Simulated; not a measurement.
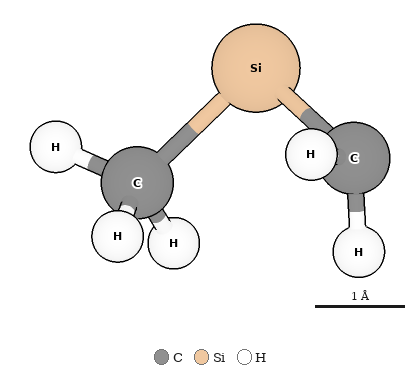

Fig. 1: The structure as given in the input (ball-and-stick view, seen at a tilt).

Geometry relaxation of C2H5Si (part 1 of 2)

C2H5Si, multiplicity 2, computed with r2SCAN/def2-SVP, UKS.

Figures and captions count atoms from 1; the log counts them from 0 in places.

**What the program printed**
```
The last accepted step is kept in runs//last_step.txt (removed where the run ends without a failure and the disk answers)
Functional definition: r2SCAN
  name "r2SCAN"
  parameter k0 = 0.174
  parameter k1 = 0.065
  parameter a1 = 4.9479
  exchange = r2scan_x(k0 = k0, k1 = k1, a1 = a1)
  correlation = r2scan_c
802 factors; their error is unknown
mean field evaluation 1: about -10006.2477 eV, gradient 5.2e1 eV
mean field evaluation 2: about -9941.7026 eV, gradient 9.3e1 eV
mean field evaluation 4: about -10011.3975 eV, gradient 3.5e1 eV
mean field evaluation 8: about -10023.4486 eV, gradient 1.3e0 eV
mean field evaluation 16: about -10023.4247 eV, gradient 3.5e-2 eV
mean field evaluation 32: about -10023.2166 eV, gradient 2.3e0 eV
mean field -10023.42472041 eV, -368.3540643539 hartree, gradient 3.3e-5 eV, S^2 0.891956; 2 other end points of the search recorded, 0 dependent functions left out
the calculation of the forces begins
reference -10023.42473050 eV, -368.3540647246 hartree; 16, 15 occupied and 55, 56 virtual orbitals, 802 factors
relax step   1: F+E_penalty+E_count = -10023.42472041 eV  Δ(F+E_penalty+E_count) = +0.000e0 eV  max|allowed force component| = 1.758e0 eV/Å  Δτ_max = 0.0000 Å  (62 SCF iters, accepted)
these checks for a lower state are left out or cut short: starts, cluster_reference, orbital_swaps, neighbouring_geometries, increment
802 factors; their error is unknown
mean field -10023.67784519 eV, -368.3633665179 hartree, gradient 1.6e-5 eV, S^2 0.863913; 0 other end points of the search recorded, 0 dependent functions left out
[... from here on the field's lines of each further geometry are left out, up to the last ...]
relax step   2: F+E_penalty+E_count = -10023.67784519 eV  Δ(F+E_penalty+E_count) = -2.531e-1 eV  max|allowed force component| = 1.146e0 eV/Å  Δτ_max = 0.1944 Å  (47 SCF iters, accepted)
relax step   3: F+E_penalty+E_count = -10023.84503320 eV  Δ(F+E_penalty+E_count) = -1.672e-1 eV  max|allowed force component| = 1.232e0 eV/Å  Δτ_max = 0.1986 Å  (39 SCF iters, accepted)
relax step   4: F+E_penalty+E_count = -10024.02322551 eV  Δ(F+E_penalty+E_count) = -1.782e-1 eV  max|allowed force component| = 1.127e0 eV/Å  Δτ_max = 0.2000 Å  (42 SCF iters, accepted)
relax step   5: F+E_penalty+E_count = -10024.12337377 eV  Δ(F+E_penalty+E_count) = -1.001e-1 eV  max|allowed force component| = 8.108e-1 eV/Å  Δτ_max = 0.2000 Å  (44 SCF iters, accepted)
relax step   6: F+E_penalty+E_count = -10024.13885467 eV  Δ(F+E_penalty+E_count) = -1.548e-2 eV  max|allowed force component| = 1.481e0 eV/Å  Δτ_max = 0.1949 Å  (46 SCF iters, accepted)
relax step   7: F+E_penalty+E_count = -10024.30176734 eV  Δ(F+E_penalty+E_count) = -1.629e-1 eV  max|allowed force component| = 6.162e-1 eV/Å  Δτ_max = 0.2000 Å  (67 SCF iters, accepted)
relax step   8: F+E_penalty+E_count = -10024.34996977 eV  Δ(F+E_penalty+E_count) = -4.820e-2 eV  max|allowed force component| = 9.111e-1 eV/Å  Δτ_max = 0.1944 Å  (46 SCF iters, accepted)
relax step   9: F+E_penalty+E_count = -10024.38831900 eV  Δ(F+E_penalty+E_count) = -3.835e-2 eV  max|allowed force component| = 4.756e-1 eV/Å  Δτ_max = 0.1392 Å  (48 SCF iters, accepted)
relax step  10: F+E_penalty+E_count = -10024.34452627 eV  Δ(F+E_penalty+E_count) = +4.379e-2 eV  max|allowed force component| = 1.115e0 eV/Å  Δτ_max = 0.1874 Å  (42 SCF iters, rejected (line search))
relax step  11: F+E_penalty+E_count = -10024.40432357 eV  Δ(F+E_penalty+E_count) = -1.600e-2 eV  max|allowed force component| = 3.105e-1 eV/Å  Δτ_max = 0.0633 Å  (40 SCF iters, accepted)
relax step  12: F+E_penalty+E_count = -10024.41295225 eV  Δ(F+E_penalty+E_count) = -8.629e-3 eV  max|allowed force component| = 1.394e-1 eV/Å  Δτ_max = 0.0997 Å  (40 SCF iters, accepted)
relax step  13: F+E_penalty+E_count = -10024.42039891 eV  Δ(F+E_penalty+E_count) = -7.447e-3 eV  max|allowed force component| = 8.880e-2 eV/Å  Δτ_max = 0.1495 Å  (44 SCF iters, accepted)
relax step  14: F+E_penalty+E_count = -10024.42712991 eV  Δ(F+E_penalty+E_count) = -6.731e-3 eV  max|allowed force component| = 4.900e-2 eV/Å  Δτ_max = 0.1178 Å  (38 SCF iters, accepted)
relax step  15: F+E_penalty+E_count = -10024.41125655 eV  Δ(F+E_penalty+E_count) = +1.587e-2 eV  max|allowed force component| = 5.637e-1 eV/Å  Δτ_max = 0.1686 Å  (38 SCF iters, rejected (line search))
relax step  16: F+E_penalty+E_count = -10024.42884374 eV  Δ(F+E_penalty+E_count) = -1.714e-3 eV  max|allowed force component| = 6.020e-2 eV/Å  Δτ_max = 0.0741 Å  (43 SCF iters, accepted)
relax step  17: F+E_penalty+E_count = -10024.42948586 eV  Δ(F+E_penalty+E_count) = -6.421e-4 eV  max|allowed force component| = 7.299e-2 eV/Å  Δτ_max = 0.0543 Å  (41 SCF iters, accepted)
relax step  18: F+E_penalty+E_count = -10024.42841306 eV  Δ(F+E_penalty+E_count) = +1.073e-3 eV  max|allowed force component| = 1.055e-1 eV/Å  Δτ_max = 0.0285 Å  (40 SCF iters, rejected (line search))
relax step  19: F+E_penalty+E_count = -10024.43001173 eV  Δ(F+E_penalty+E_count) = -5.259e-4 eV  max|allowed force component| = 2.749e-2 eV/Å  Δτ_max = 0.0142 Å  (43 SCF iters, accepted)
relax step  20: F+E_penalty+E_count = -10024.43002929 eV  Δ(F+E_penalty+E_count) = -1.755e-5 eV  max|allowed force component| = 3.751e-2 eV/Å  Δτ_max = 0.0159 Å  (43 SCF iters, accepted)
the calculation of the forces begins
reference -10024.43013494 eV, -368.3910126562 hartree; 16, 15 occupied and 55, 56 virtual orbitals, 802 factors
relax step  21: F+E_penalty+E_count = -10024.43012476 eV  Δ(F+E_penalty+E_count) = -9.548e-5 eV  max|allowed force component| = 4.853e-3 eV/Å  Δτ_max = 0.0087 Å  (36 SCF iters, accepted)
```

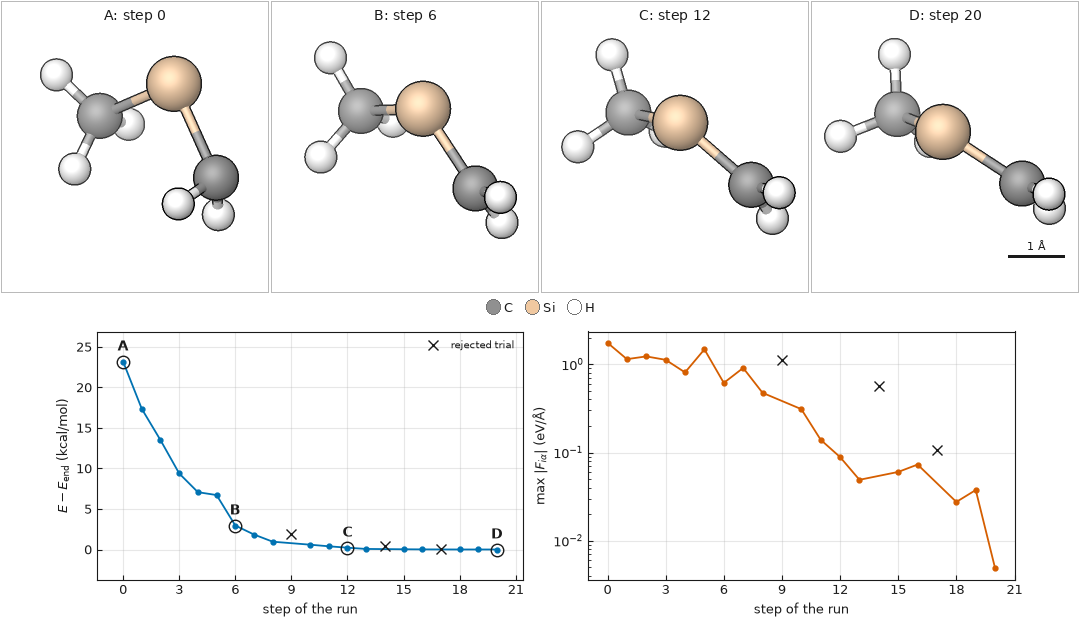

Fig. 2: Frames of the relaxation (ball-and-stick view, seen at a tilt) above the curves, on which the letters mark them (the first geometry is step 0 here and step 1 in the log).

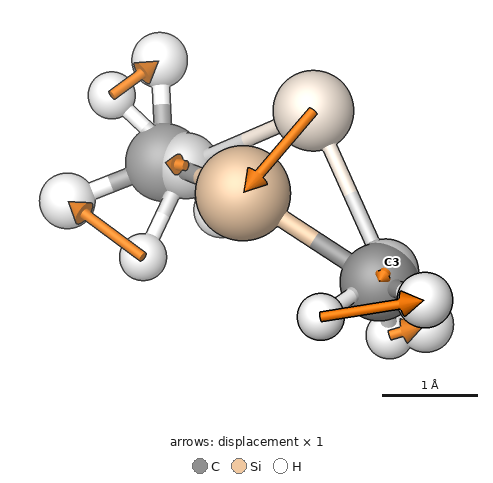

Fig. 3: Start (faint) and end (solid) with the displacements as orange arrows, at true length (ball-and-stick view, seen at a tilt). The two geometries are laid on each other by the best rigid fit. The largest move after the best rigid fit is that of Si2, 1.18 Å. Largest moves by element: Si 1.18 Å, H 1.16 Å, C 0.28 Å. Among the contacts that change: Si2–C3 1.896 → 1.719 Å, C1–H5 1.091 → 1.101 Å, C1–Si2 1.896 → 1.888 Å, C3–H8 1.102 → 1.094 Å. Among the angles that change: C1–Si2–C3 97.8° → 123.0°, Si2–C3–H8 105.3° → 123.3°, H7–C3–H8 106.4° → 115.6°. After 20 geometry steps the energy has fallen by 23.2 kcal/mol. The largest force component goes from 1.8 to 0.0049 eV/Å. The line search rejected the trial steps at points 9, 14, 17 (counted from 0) and went back. (Atoms are counted from 1 in the order of the input.)

```
802 factors; their error is unknown
mean field -10024.43012476 eV, -368.3910122822 hartree, gradient 1.4e-5 eV, S^2 0.784327; 3 other end points of the search recorded, 0 dependent functions left out
the calculation of the forces begins
reference -10024.43013494 eV, -368.3910126562 hartree; 16, 15 occupied and 55, 56 virtual orbitals, 802 factors
Total energy: -10024.43013494 eV, -368.3910126562 hartree
Atom 0 at    -0.685688     1.256611    -0.898928 Å, force    -0.004853     0.003877    -0.003272 eV/Å
Atom 1 at     0.760588     0.507348     0.055139 Å, force     0.004344    -0.004846     0.004486 eV/Å
Atom 2 at     0.652154    -0.986806     0.897480 Å, force     0.001622     0.002576    -0.001045 eV/Å
Atom 3 at    -1.544289     0.569845    -0.809331 Å, force    -0.001241     0.000287    -0.000420 eV/Å
Atom 4 at    -0.444068     1.385881    -1.965170 Å, force     0.000255    -0.000580    -0.000148 eV/Å
Atom 5 at    -0.972703     2.238845    -0.492873 Å, force     0.000164     0.000171    -0.000071 eV/Å
Atom 6 at    -0.281792    -1.565335     0.906703 Å, force    -0.000741    -0.001279    -0.000004 eV/Å
Atom 7 at     1.486397    -1.426089     1.452379 Å, force     0.000451    -0.000208     0.000474 eV/Å
Dipole moment:    -0.164030     0.197465    -0.174462 e Å
```

**Trajectory as extended XYZ (Å, eV, eV/Å), 21 frames, from step=1 to step=21**
```
8
Properties=species:S:1:pos:R:3:forces:R:3 step=1 energy=-10023.42472
C    -0.5274    1.0473   -0.8053   -0.1469  -0.1760   0.1533
Si    0.8968   -0.1997   -0.9128    0.5347  -0.7195   0.1554
C     0.6019   -1.0694    0.7460   -0.5239   1.7584  -0.9119
H    -1.4307    0.4804   -1.0822   -0.2081  -0.1066  -0.0575
H    -0.4397    1.8750   -1.5110    0.1023   0.2226  -0.2274
H    -0.7035    1.4367    0.2026   -0.0718   0.1429   0.2430
H    -0.4556   -1.1930    1.0010   -0.2297  -0.7009   0.2024
H     1.0288   -0.3970    1.5071    0.5433  -0.4208   0.4429
8
Properties=species:S:1:pos:R:3:forces:R:3 step=2 energy=-10023.67785
C    -0.5384    1.0527   -0.8270   -0.1889   0.1668  -0.2895
Si    0.9209   -0.1648   -0.9553   -0.0529  -0.3881   0.7944
C     0.5380   -0.9388    0.7143    0.2365   0.9435   1.1031
H    -1.4409    0.4754   -1.1048   -0.0639  -0.0099  -0.0298
H    -0.4460    1.8820   -1.5404   -0.0814   0.1263  -0.1031
H    -0.7181    1.4502    0.1839    0.0433   0.0085   0.0010
H    -0.4811   -1.2554    1.0633    0.5978   0.0481  -0.3297
H     1.1362   -0.5211    1.6114   -0.4905  -0.8952  -1.1465
8
Properties=species:S:1:pos:R:3:forces:R:3 step=3 energy=-10023.84503
C    -0.5620    1.0828   -0.8631   -0.1799   0.0886  -0.3013
Si    0.9165   -0.1314   -0.9000   -0.1625  -0.1756   0.7954
C     0.5227   -0.8794    0.7584    0.7564   0.4626   1.1077
H    -1.4538    0.4852   -1.1384   -0.0290   0.0311  -0.0106
H    -0.4686    1.8974   -1.5970   -0.0516   0.0160  -0.0514
H    -0.7561    1.5006    0.1378    0.0381   0.0183  -0.0680
H    -0.4602   -1.2841    1.0975    0.4013   0.1751  -0.2402
H     1.2320   -0.6907    1.6502   -0.7727  -0.6160  -1.2317
8
Properties=species:S:1:pos:R:3:forces:R:3 step=4 energy=-10024.02323
C    -0.5906    1.1007   -0.8788   -0.0813   0.1772  -0.3435
Si    0.9364   -0.0483   -0.7855   -0.1705  -0.0840   0.3212
C     0.5389   -0.8686    0.7882    0.6993   0.2643   1.1265
H    -1.4721    0.4797   -1.1271    0.0114  -0.0365  -0.0156
H    -0.4809    1.8582   -1.6720   -0.0993   0.0012   0.0466
H    -0.8080    1.5914    0.0839    0.0579   0.0267  -0.0774
H    -0.4522   -1.2543    1.1026    0.2604   0.0253  -0.1680
H     1.2991   -0.8785    1.6342   -0.6779  -0.3742  -0.8898
8
Properties=species:S:1:pos:R:3:forces:R:3 step=5 energy=-10024.12337
C    -0.6236    1.1547   -0.9163   -0.0270   0.1459  -0.2181
Si    0.8896    0.0095   -0.6773   -0.0347  -0.0544   0.3835
C     0.5650   -0.9017    0.8505    0.2762   0.2351   0.8108
H    -1.5214    0.5364   -1.1028    0.0050   0.0033   0.0038
H    -0.4834    1.8342   -1.7782   -0.0913  -0.1356   0.1374
H    -0.8200    1.7564   -0.0090    0.0589  -0.0962  -0.1335
H    -0.3740   -1.4383    1.1094    0.3036   0.1774  -0.1764
H     1.3384   -0.9709    1.6691   -0.4906  -0.2755  -0.8077
8
Properties=species:S:1:pos:R:3:forces:R:3 step=6 energy=-10024.13885
C    -0.6339    1.1560   -0.9336    0.0590   0.3300  -0.2347
Si    0.8890    0.0595   -0.5911   -0.2890   0.2831   0.1289
C     0.5234   -0.7699    0.9383    1.3891  -1.4807   1.1807
H    -1.5255    0.5257   -1.1029    0.0328  -0.0390  -0.0042
H    -0.4894    1.8077   -1.8146   -0.1204  -0.1059   0.1083
H    -0.8385    1.7863   -0.0470    0.0354  -0.0758  -0.1838
H    -0.3540   -1.4417    1.0949    0.1524   0.5138  -0.0877
H     1.3994   -1.1433    1.6015   -1.2593   0.5745  -0.9075
```

Time and hardware: the run behind this (8 atoms in its input) needed 2.1 min (wall time) on one thread of Arm Neoverse V1. The command was `dft run run.yaml --threads 1 --pin off --max-ram 3480MiB --events-out events.jsonl --progress --plain --runs-dir runs`. The host was shared, and the program was a development build.
